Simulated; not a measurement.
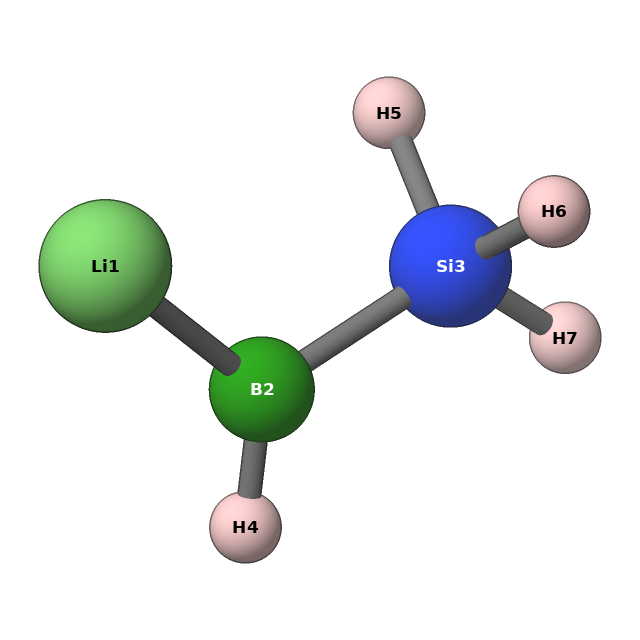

Numbered structure. The computed structure is the end point of a PBE0-D4/def2-TZVP optimisation. No frequency run is at hand to confirm it as a minimum.

Give these bond angles: Li1–B2–Si3, Li1–B2–H4, Si3–B2–H4, B2–Si3–H5, B2–Si3–H6, B2–Si3–H7, H5–Si3–H6, H5–Si3–H7, H6–Si3–H7.

```csv
angle,degrees
Li1–B2–Si3,117.9
Li1–B2–H4,125.5
Si3–B2–H4,116.6
B2–Si3–H5,108.7
B2–Si3–H6,108.0
B2–Si3–H7,122.7
H5–Si3–H6,104.9
H5–Si3–H7,105.6
H6–Si3–H7,105.6
```

The PBE0-D4/def2-TZVP relaxation behind this (7 atoms in its input) took 16 s on 2 threads of Arm Neoverse V1. The host was shared, and the program was a development build.
